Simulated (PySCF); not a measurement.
# ethylidifluoroborane (C₂H₅BF₂): core binding energies at several levels of theory, part 2 of 3

PySCF 2.14.0. Atoms count from 0. The steps go on from the part before.

**6. Core-electron binding energies: PBE, X2C**

The job: settings as JSON, then the geometry in Å.

```
{"job": {"kind": "xps", "xc": "PBE"}, "charge": 0, "multiplicity": 1}
C     -1.210067    -0.088782     0.068622
C      0.162618     0.553181    -0.078950
B      1.377789    -0.422842    -0.002851
F      1.235004    -1.734362     0.086785
F      2.622142     0.023746    -0.032678
H     -2.016605     0.658476     0.030648
H     -1.397942    -0.820380    -0.731950
H     -1.301911    -0.628065     1.023631
H      0.251966     1.086707    -1.044241
H      0.326570     1.343501     0.675773
```

With the program's defaults for keys left out, this is: delta-SCF UKS PBE, pcX-2 on the ionised atom, pcseg-1 elsewhere, spin-free X2C.

Standard output:

```text
ground state, core basis on atom 0 (C), 126 functions
  cycle   1  E = -303.62274351  |g| = 6.47e-01
  cycle   2  E = -303.47715193  |g| = 1.09e+00
  cycle   3  E = -303.70922261  |g| = 8.14e-02
  cycle   4  E = -303.71038451  |g| = 3.69e-02
  cycle   5  E = -303.71066365  |g| = 5.68e-03
  cycle   6  E = -303.71067065  |g| = 2.59e-03
  cycle   7  E = -303.71067195  |g| = 6.17e-04
  cycle   8  E = -303.71067198  |g| = 2.30e-04
  E(ground) = -303.71055078 Eh
hole in C 1s of atom 0
  cycle   1  E = -292.50355807  |g| = 1.52e+00
  cycle   2  E = -291.73319453  |g| = 1.92e+00
  cycle   3  E = -293.00619800  |g| = 3.22e-01
  cycle   4  E = -293.03999700  |g| = 1.52e-01
  cycle   5  E = -293.04652315  |g| = 5.90e-02
  cycle   6  E = -293.04769744  |g| = 1.11e-02
  cycle   7  E = -293.04773340  |g| = 4.91e-03
  cycle   8  E = -293.04774214  |g| = 1.40e-03
  cycle   9  E = -293.04774252  |g| = 4.88e-04
  E(ion) = -293.04763715 Eh   <S^2> = 0.7604   hole on atom = 1.000   binding energy = 290.153 eV
ground state, core basis on atom 1 (C), 126 functions
  cycle   1  E = -303.71104617  |g| = 7.18e-02
  cycle   2  E = -303.71101729  |g| = 1.58e-02
  cycle   3  E = -303.71095625  |g| = 2.31e-02
  cycle   4  E = -303.71107261  |g| = 2.59e-03
  cycle   5  E = -303.71107338  |g| = 4.20e-04
  E(ground) = -303.71089662 Eh
hole in C 1s of atom 1
  cycle   1  E = -292.50350572  |g| = 1.52e+00
  cycle   2  E = -291.64651129  |g| = 1.98e+00
  cycle   3  E = -292.99362776  |g| = 3.93e-01
  cycle   4  E = -293.02629429  |g| = 2.83e-01
  cycle   5  E = -293.05121366  |g| = 4.48e-02
  cycle   6  E = -293.05198116  |g| = 7.26e-03
  cycle   7  E = -293.05200097  |g| = 3.50e-03
  cycle   8  E = -293.05200523  |g| = 1.09e-03
  cycle   9  E = -293.05200643  |g| = 6.49e-04
  cycle  10  E = -293.05200648  |g| = 1.28e-04
  E(ion) = -293.05176884 Eh   <S^2> = 0.7600   hole on atom = 1.000   binding energy = 290.050 eV
ground state, core basis on atom 2 (B), 126 functions
  cycle   1  E = -303.71386416  |g| = 6.15e-02
  cycle   2  E = -303.71370246  |g| = 4.19e-02
  cycle   3  E = -303.71386767  |g| = 3.09e-02
  cycle   4  E = -303.71401903  |g| = 5.64e-03
  cycle   5  E = -303.71402524  |g| = 1.21e-03
  cycle   6  E = -303.71402576  |g| = 2.33e-04
  E(ground) = -303.71401304 Eh
hole in B 1s of atom 2
  cycle   1  E = -296.04245955  |g| = 1.18e+00
  cycle   2  E = -293.96090226  |g| = 2.10e+00
  cycle   3  E = -296.26605943  |g| = 5.14e-01
  cycle   4  E = -296.38679605  |g| = 2.61e-01
  cycle   5  E = -296.41283760  |g| = 1.35e-01
  cycle   6  E = -296.41734664  |g| = 7.59e-02
  cycle   7  E = -296.41950354  |g| = 1.50e-02
  cycle   8  E = -296.41956879  |g| = 6.70e-03
  cycle   9  E = -296.41958483  |g| = 1.72e-03
  cycle  10  E = -296.41958607  |g| = 6.10e-04
  cycle  11  E = -296.41958562  |g| = 1.80e-04
  E(ion) = -296.41953384 Eh   <S^2> = 0.7674   hole on atom = 1.000   binding energy = 198.493 eV
ground state, core basis on atom 3 (F), 126 functions
  cycle   1  E = -303.76098049  |g| = 1.41e-01
  cycle   2  E = -303.76015051  |g| = 8.69e-02
  cycle   3  E = -303.75986803  |g| = 9.74e-02
  cycle   4  E = -303.76127100  |g| = 5.55e-03
  cycle   5  E = -303.76127727  |g| = 9.69e-04
  cycle   6  E = -303.76127743  |g| = 3.87e-04
  E(ground) = -303.76112669 Eh
hole in F 1s of atom 3
  cycle   1  E = -277.42869348  |g| = 2.61e+00
  cycle   2  E = -277.17876773  |g| = 2.35e+00
  cycle   3  E = -278.23143580  |g| = 5.16e-01
  cycle   4  E = -278.21946442  |g| = 5.43e-01
  cycle   5  E = -278.31676001  |g| = 6.75e-02
  cycle   6  E = -278.31837659  |g| = 3.35e-02
  cycle   7  E = -278.31893833  |g| = 3.47e-03
  cycle   8  E = -278.31894269  |g| = 1.08e-03
  cycle   9  E = -278.31894274  |g| = 2.94e-04
  E(ion) = -278.31876677 Eh   <S^2> = 0.7539   hole on atom = 1.000   binding energy = 692.322 eV
```

Run time: 21 s. Hardware: 1 thread of Arm Neoverse N1, shared host; peak memory 0.42 GiB.

The holes in one table. −ε is the ground-state orbital energy:

```
     hole  stands for             environment  ΔSCF (eV)  −ε (eV)   ⟨S²⟩
C1s on C0          C0           methyl carbon     290.15    269.1  0.760
C1s on C1          C1     sp3 CH2 bonded to B     290.05    269.1  0.760
B1s on B2          B2  boron bonded to C, 2 F     198.49    179.4  0.767
F1s on F3      F3, F4    fluorine bonded to B     692.32    660.9  0.754
```

Each hole run stands for the others of its class of like atoms.

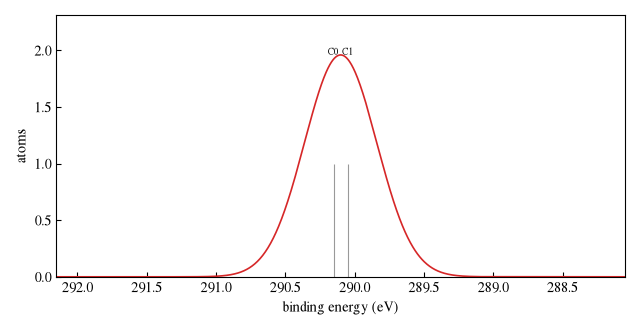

The C1s photoelectron lines, weighted by the number of atoms. Lines are broadened to a width of 0.60 eV (Gaussian).

**7. Core holes by ΔSCF: HF, X2C**

Same as in step 6 but for these lines:

```diff
@@ -1,2 +1,2 @@
-{"job": {"kind": "xps", "xc": "PBE"}, "charge": 0, "multiplicity": 1}
+{"job": {"kind": "xps", "xc": "HF"}, "charge": 0, "multiplicity": 1}
 C     -1.210067    -0.088782     0.068622
```

With the program's defaults for keys left out, this is: delta-SCF UKS HF, pcX-2 on the ionised atom, pcseg-1 elsewhere, spin-free X2C.

Standard output:

```text
ground state, core basis on atom 0 (C), 126 functions
  cycle   1  E = -302.40545941  |g| = 5.89e-01
  cycle   2  E = -302.47126308  |g| = 3.07e-01
  cycle   3  E = -302.48694763  |g| = 5.69e-02
  cycle   4  E = -302.48790315  |g| = 9.41e-03
  cycle   5  E = -302.48793855  |g| = 1.99e-03
  cycle   6  E = -302.48794092  |g| = 5.40e-04
  cycle   7  E = -302.48794105  |g| = 1.44e-04
  E(ground) = -302.48794105 Eh
hole in C 1s of atom 0
  cycle   1  E = -291.25367988  |g| = 1.49e+00
  cycle   2  E = -291.61628257  |g| = 7.36e-01
  cycle   3  E = -291.79180818  |g| = 9.81e-02
  cycle   4  E = -291.79585512  |g| = 2.08e-02
  cycle   5  E = -291.79643317  |g| = 1.35e-02
  cycle   6  E = -291.79680029  |g| = 7.19e-03
  cycle   7  E = -291.79691542  |g| = 2.23e-03
  cycle   8  E = -291.79692424  |g| = 7.08e-04
  cycle   9  E = -291.79692484  |g| = 2.22e-04
  E(ion) = -291.79692484 Eh   <S^2> = 0.7861   hole on atom = 1.000   binding energy = 290.917 eV
ground state, core basis on atom 1 (C), 126 functions
  cycle   1  E = -302.48893611  |g| = 2.43e-02
  cycle   2  E = -302.48898379  |g| = 3.16e-03
  cycle   3  E = -302.48898601  |g| = 1.19e-03
  cycle   4  E = -302.48898636  |g| = 2.07e-04
  E(ground) = -302.48898636 Eh
hole in C 1s of atom 1
  cycle   1  E = -291.25877946  |g| = 1.49e+00
  cycle   2  E = -291.61906449  |g| = 7.44e-01
  cycle   3  E = -291.79863846  |g| = 1.04e-01
  cycle   4  E = -291.80295798  |g| = 2.46e-02
  cycle   5  E = -291.80341550  |g| = 1.52e-02
  cycle   6  E = -291.80377741  |g| = 7.86e-03
  cycle   7  E = -291.80393020  |g| = 2.12e-03
  cycle   8  E = -291.80393993  |g| = 6.66e-04
  cycle   9  E = -291.80394057  |g| = 2.71e-04
  E(ion) = -291.80394057 Eh   <S^2> = 0.7823   hole on atom = 1.000   binding energy = 290.755 eV
ground state, core basis on atom 2 (B), 126 functions
  cycle   1  E = -302.49332402  |g| = 3.72e-02
  cycle   2  E = -302.49353520  |g| = 8.74e-03
  cycle   3  E = -302.49354772  |g| = 3.75e-03
  cycle   4  E = -302.49355036  |g| = 5.43e-04
  cycle   5  E = -302.49355047  |g| = 2.05e-04
  E(ground) = -302.49355047 Eh
hole in B 1s of atom 2
  cycle   1  E = -294.78560001  |g| = 1.15e+00
  cycle   2  E = -295.05999931  |g| = 4.51e-01
  cycle   3  E = -295.12740036  |g| = 1.57e-01
  cycle   4  E = -295.13568875  |g| = 3.13e-02
  cycle   5  E = -295.13628888  |g| = 1.23e-02
  cycle   6  E = -295.13650879  |g| = 5.53e-03
  cycle   7  E = -295.13655896  |g| = 2.60e-03
  cycle   8  E = -295.13657015  |g| = 1.06e-03
  cycle   9  E = -295.13657243  |g| = 3.27e-04
  E(ion) = -295.13657243 Eh   <S^2> = 0.7681   hole on atom = 1.000   binding energy = 200.194 eV
ground state, core basis on atom 3 (F), 126 functions
  cycle   1  E = -302.54333435  |g| = 3.88e-02
  cycle   2  E = -302.54342304  |g| = 9.09e-03
  cycle   3  E = -302.54343265  |g| = 4.57e-03
  cycle   4  E = -302.54343565  |g| = 4.68e-04
  E(ground) = -302.54343565 Eh
hole in F 1s of atom 3
  cycle   1  E = -276.21111164  |g| = 2.56e+00
  cycle   2  E = -276.87693915  |g| = 1.13e+00
  cycle   3  E = -277.08065851  |g| = 8.19e-02
  cycle   4  E = -277.08224367  |g| = 2.16e-02
  cycle   5  E = -277.08243506  |g| = 1.11e-02
  cycle   6  E = -277.08250208  |g| = 3.06e-03
  cycle   7  E = -277.08250831  |g| = 6.73e-04
  cycle   8  E = -277.08250867  |g| = 2.38e-04
  E(ion) = -277.08250867 Eh   <S^2> = 0.7603   hole on atom = 1.000   binding energy = 692.827 eV
```

Wall time 16 s (1 thread of Arm Neoverse N1, shared host); peak memory 0.42 GiB.

Binding energies by hole, beside the orbital energy of the ground state; the difference holds orbital relaxation and, for a density functional, its self-interaction error:

```
     hole  stands for             environment  ΔSCF (eV)  −ε (eV)   ⟨S²⟩
C1s on C0          C0           methyl carbon     290.92    305.7  0.786
C1s on C1          C1     sp3 CH2 bonded to B     290.75    305.6  0.782
B1s on B2          B2  boron bonded to C, 2 F     200.19    209.7  0.768
F1s on F3      F3, F4    fluorine bonded to B     692.83    716.5  0.760
```

Each hole run stands for the others of its class of like atoms.

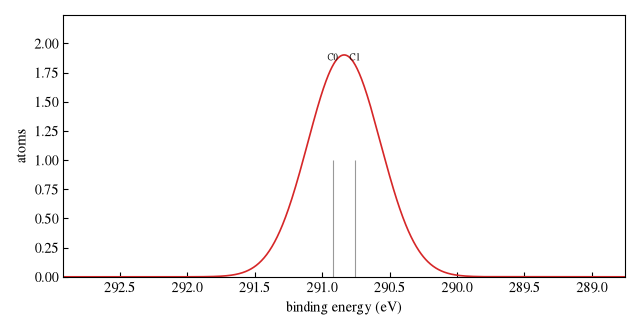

The C1s photoelectron lines, weighted by the number of atoms. Lines are broadened to a width of 0.60 eV (Gaussian).

**8. X-ray photoelectron lines: SCAN, X2C**

Same as in step 7 but for these lines:

```diff
@@ -1,2 +1,2 @@
-{"job": {"kind": "xps", "xc": "HF"}, "charge": 0, "multiplicity": 1}
+{"job": {"kind": "xps", "basis": "pcX-1"}, "charge": 0, "multiplicity": 1}
 C     -1.210067    -0.088782     0.068622
```

Level: delta-SCF UKS SCAN, pcX-1 on the ionised atom, pcseg-1 elsewhere, spin-free X2C.

Standard output:

```text
ground state, core basis on atom 0 (C), 105 functions
  cycle   1  E = -303.85519525  |g| = 6.60e-01
  cycle   2  E = -303.75899578  |g| = 1.01e+00
  cycle   3  E = -303.93784085  |g| = 9.27e-02
  cycle   4  E = -303.93955645  |g| = 2.66e-02
  cycle   5  E = -303.93971445  |g| = 5.19e-03
  cycle   6  E = -303.93971833  |g| = 2.20e-03
  cycle   7  E = -303.93971973  |g| = 8.31e-04
  cycle   8  E = -303.93971799  |g| = 3.44e-04
  E(ground) = -303.93359779 Eh
hole in C 1s of atom 0
  cycle   1  E = -292.69879829  |g| = 1.50e+00
  cycle   2  E = -292.22988923  |g| = 1.67e+00
  cycle   3  E = -293.21102806  |g| = 3.07e-01
  cycle   4  E = -293.24230123  |g| = 1.11e-01
  cycle   5  E = -293.24524915  |g| = 5.63e-02
  cycle   6  E = -293.24625026  |g| = 1.03e-02
  cycle   7  E = -293.24629032  |g| = 4.64e-03
  cycle   8  E = -293.24630043  |g| = 1.95e-03
  cycle   9  E = -293.24630228  |g| = 1.03e-03
  cycle  10  E = -293.24630294  |g| = 3.06e-04
  E(ion) = -293.23973073 Eh   <S^2> = 0.7673   hole on atom = 1.000   binding energy = 290.995 eV
ground state, core basis on atom 1 (C), 105 functions
  cycle   1  E = -303.93915236  |g| = 4.58e-02
  cycle   2  E = -303.93886291  |g| = 5.55e-02
  cycle   3  E = -303.93962355  |g| = 3.42e-03
  cycle   4  E = -303.93962421  |g| = 3.52e-03
  cycle   5  E = -303.93962499  |g| = 4.30e-04
  E(ground) = -303.93381208 Eh
hole in C 1s of atom 1
  cycle   1  E = -292.69916160  |g| = 1.50e+00
  cycle   2  E = -292.16968692  |g| = 1.72e+00
  cycle   3  E = -293.20153396  |g| = 3.67e-01
  cycle   4  E = -293.23528488  |g| = 2.20e-01
  cycle   5  E = -293.24984126  |g| = 3.98e-02
  cycle   6  E = -293.25038676  |g| = 6.78e-03
  cycle   7  E = -293.25040834  |g| = 3.61e-03
  cycle   8  E = -293.25041743  |g| = 1.48e-03
  cycle   9  E = -293.25041827  |g| = 9.87e-04
  cycle  10  E = -293.25041925  |g| = 4.85e-04
  E(ion) = -293.24382156 Eh   <S^2> = 0.7666   hole on atom = 1.000   binding energy = 290.889 eV
ground state, core basis on atom 2 (B), 105 functions
  cycle   1  E = -303.93808024  |g| = 3.30e-02
  cycle   2  E = -303.93796017  |g| = 3.47e-02
  cycle   3  E = -303.93826459  |g| = 6.85e-03
  cycle   4  E = -303.93827099  |g| = 3.79e-03
  cycle   5  E = -303.93827187  |g| = 2.66e-04
  E(ground) = -303.93471762 Eh
hole in B 1s of atom 2
  cycle   1  E = -296.23749648  |g| = 1.16e+00
  cycle   2  E = -294.51460391  |g| = 1.88e+00
  cycle   3  E = -296.45967750  |g| = 4.88e-01
  cycle   4  E = -296.58053803  |g| = 2.09e-01
  cycle   5  E = -296.59725225  |g| = 1.13e-01
  cycle   6  E = -296.60066132  |g| = 5.92e-02
  cycle   7  E = -296.60189517  |g| = 1.50e-02
  cycle   8  E = -296.60194185  |g| = 1.04e-02
  cycle   9  E = -296.60198035  |g| = 1.96e-03
  cycle  10  E = -296.60198246  |g| = 9.84e-04
  cycle  11  E = -296.60198366  |g| = 3.98e-04
  E(ion) = -296.60142277 Eh   <S^2> = 0.7704   hole on atom = 1.000   binding energy = 199.549 eV
ground state, core basis on atom 3 (F), 105 functions
  cycle   1  E = -303.93630583  |g| = 3.78e-02
  cycle   2  E = -303.93628208  |g| = 2.51e-02
  cycle   3  E = -303.93633030  |g| = 1.65e-02
  cycle   4  E = -303.93636512  |g| = 3.15e-03
  cycle   5  E = -303.93636764  |g| = 4.83e-04
  E(ground) = -303.93349960 Eh
hole in F 1s of atom 3
  cycle   1  E = -277.57698207  |g| = 2.57e+00
  cycle   2  E = -277.55530308  |g| = 2.06e+00
  cycle   3  E = -278.38124674  |g| = 4.13e-01
  cycle   4  E = -278.38628852  |g| = 3.84e-01
  cycle   5  E = -278.43392410  |g| = 4.37e-02
  cycle   6  E = -278.43455131  |g| = 2.06e-02
  cycle   7  E = -278.43477496  |g| = 2.27e-03
  cycle   8  E = -278.43477597  |g| = 7.74e-04
  cycle   9  E = -278.43477659  |g| = 3.50e-04
  E(ion) = -278.43849553 Eh   <S^2> = 0.7559   hole on atom = 1.000   binding energy = 693.754 eV
```

Run time: 25 s. Hardware: 1 thread of Arm Neoverse N1, shared host; peak memory 0.42 GiB.

Binding energies by hole, beside the orbital energy of the ground state; the difference holds orbital relaxation and, for a density functional, its self-interaction error:

```
     hole  stands for             environment  ΔSCF (eV)  −ε (eV)   ⟨S²⟩
C1s on C0          C0           methyl carbon     290.99    273.5  0.767
C1s on C1          C1     sp3 CH2 bonded to B     290.89    273.5  0.767
B1s on B2          B2  boron bonded to C, 2 F     199.55    182.6  0.770
F1s on F3      F3, F4    fluorine bonded to B     693.75    666.7  0.756
```

Each hole run stands for the others of its class of like atoms.

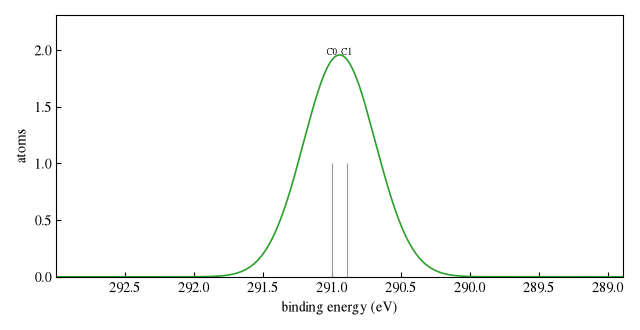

The C1s photoelectron lines, weighted by the number of atoms. Lines are broadened to a width of 0.60 eV (Gaussian).

**9. Core holes by ΔSCF: SCAN, X2C**

Same as in step 8 but for these lines:

```diff
@@ -1,2 +1,2 @@
-{"job": {"kind": "xps", "basis": "pcX-1"}, "charge": 0, "multiplicity": 1}
+{"job": {"kind": "xps", "basis": "def2-TZVP"}, "charge": 0, "multiplicity": 1}
 C     -1.210067    -0.088782     0.068622
```

Level: delta-SCF UKS SCAN, def2-TZVP on the ionised atom, pcseg-1 elsewhere, spin-free X2C.

Standard output:

```text
ground state, core basis on atom 0 (C), 112 functions
  cycle   1  E = -303.87055033  |g| = 6.67e-01
  cycle   2  E = -303.77126969  |g| = 1.02e+00
  cycle   3  E = -303.95578081  |g| = 9.18e-02
  cycle   4  E = -303.95743434  |g| = 2.62e-02
  cycle   5  E = -303.95758868  |g| = 5.93e-03
  cycle   6  E = -303.95759400  |g| = 2.36e-03
  cycle   7  E = -303.95759563  |g| = 9.63e-04
  cycle   8  E = -303.95759605  |g| = 3.70e-04
  E(ground) = -303.95196257 Eh
hole in C 1s of atom 0
  cycle   1  E = -292.71513875  |g| = 1.46e+00
  cycle   2  E = -292.27550280  |g| = 1.53e+00
  cycle   3  E = -293.20118018  |g| = 3.42e-01
  cycle   4  E = -293.24599923  |g| = 1.11e-01
  cycle   5  E = -293.24940801  |g| = 4.28e-02
  cycle   6  E = -293.25000750  |g| = 9.92e-03
  cycle   7  E = -293.25004620  |g| = 4.78e-03
  cycle   8  E = -293.25005689  |g| = 2.01e-03
  cycle   9  E = -293.25005955  |g| = 1.05e-03
  cycle  10  E = -293.25005920  |g| = 3.15e-04
  E(ion) = -293.24354164 Eh   <S^2> = 0.7663   hole on atom = 1.000   binding energy = 291.391 eV
ground state, core basis on atom 1 (C), 112 functions
  cycle   1  E = -303.95788872  |g| = 2.28e-02
  cycle   2  E = -303.95782290  |g| = 2.70e-02
  cycle   3  E = -303.95800583  |g| = 2.32e-03
  cycle   4  E = -303.95800416  |g| = 2.11e-03
  cycle   5  E = -303.95800469  |g| = 3.09e-04
  E(ground) = -303.95266124 Eh
hole in C 1s of atom 1
  cycle   1  E = -292.71615443  |g| = 1.47e+00
  cycle   2  E = -292.21160128  |g| = 1.59e+00
  cycle   3  E = -293.19023810  |g| = 4.05e-01
  cycle   4  E = -293.23925731  |g| = 2.22e-01
  cycle   5  E = -293.25433760  |g| = 3.14e-02
  cycle   6  E = -293.25471388  |g| = 7.07e-03
  cycle   7  E = -293.25474023  |g| = 3.57e-03
  cycle   8  E = -293.25474890  |g| = 1.79e-03
  cycle   9  E = -293.25474978  |g| = 1.06e-03
  cycle  10  E = -293.25475072  |g| = 4.76e-04
  E(ion) = -293.24819651 Eh   <S^2> = 0.7657   hole on atom = 1.000   binding energy = 291.283 eV
ground state, core basis on atom 2 (B), 112 functions
  cycle   1  E = -303.96082212  |g| = 4.01e-02
  cycle   2  E = -303.96058246  |g| = 5.43e-02
  cycle   3  E = -303.96109432  |g| = 8.71e-03
  cycle   4  E = -303.96110488  |g| = 2.18e-03
  cycle   5  E = -303.96110638  |g| = 6.53e-04
  cycle   6  E = -303.96110671  |g| = 2.40e-04
  E(ground) = -303.95760024 Eh
hole in B 1s of atom 2
  cycle   1  E = -296.26100017  |g| = 1.14e+00
  cycle   2  E = -294.60773389  |g| = 1.76e+00
  cycle   3  E = -296.45898808  |g| = 5.13e-01
  cycle   4  E = -296.59649803  |g| = 1.98e-01
  cycle   5  E = -296.61219389  |g| = 1.07e-01
  cycle   6  E = -296.61530258  |g| = 6.40e-02
  cycle   7  E = -296.61674830  |g| = 1.32e-02
  cycle   8  E = -296.61679434  |g| = 8.01e-03
  cycle   9  E = -296.61681770  |g| = 1.81e-03
  cycle  10  E = -296.61681959  |g| = 9.07e-04
  cycle  11  E = -296.61682121  |g| = 3.75e-04
  E(ion) = -296.61683944 Eh   <S^2> = 0.7663   hole on atom = 1.000   binding energy = 199.752 eV
ground state, core basis on atom 3 (F), 112 functions
  cycle   1  E = -303.99646948  |g| = 7.04e-02
  cycle   2  E = -303.99514576  |g| = 1.16e-01
  cycle   3  E = -303.99698260  |g| = 1.10e-02
  cycle   4  E = -303.99699946  |g| = 2.68e-03
  cycle   5  E = -303.99700120  |g| = 7.55e-04
  cycle   6  E = -303.99700010  |g| = 1.30e-04
  E(ground) = -303.99365775 Eh
hole in F 1s of atom 3
  cycle   1  E = -277.63062829  |g| = 2.46e+00
  cycle   2  E = -277.64538332  |g| = 1.82e+00
  cycle   3  E = -278.41198068  |g| = 4.46e-01
  cycle   4  E = -278.43298988  |g| = 3.65e-01
  cycle   5  E = -278.47575665  |g| = 4.59e-02
  cycle   6  E = -278.47642691  |g| = 2.14e-02
  cycle   7  E = -278.47666333  |g| = 2.07e-03
  cycle   8  E = -278.47666585  |g| = 8.05e-04
  cycle   9  E = -278.47666594  |g| = 3.50e-04
  E(ion) = -278.48088635 Eh   <S^2> = 0.7557   hole on atom = 1.000   binding energy = 694.238 eV
```

It took 30 s on 1 thread of Arm Neoverse N1, shared host; peak memory 0.42 GiB.

Binding energies by hole, beside the orbital energy of the ground state; the difference holds orbital relaxation and, for a density functional, its self-interaction error:

| hole | stands for | environment | ΔSCF (eV) | −ε (eV) | ⟨S²⟩ |
| --- | --- | --- | --- | --- | --- |
| C1s on C0 | C0 | methyl carbon | 291.39 | 273.5 | 0.766 |
| C1s on C1 | C1 | sp3 CH2 bonded to B | 291.28 | 273.5 | 0.766 |
| B1s on B2 | B2 | boron bonded to C, 2 F | 199.75 | 182.6 | 0.766 |
| F1s on F3 | F3, F4 | fluorine bonded to B | 694.24 | 667.1 | 0.756 |

Each hole run stands for the others of its class of like atoms.

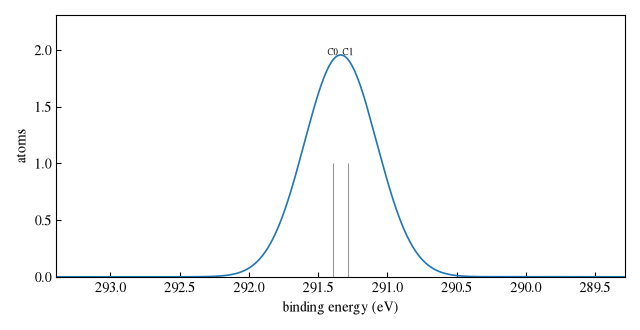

The C1s photoelectron lines, weighted by the number of atoms. Lines are broadened to a width of 0.60 eV (Gaussian).

(Part 2 of 3 ends here.)
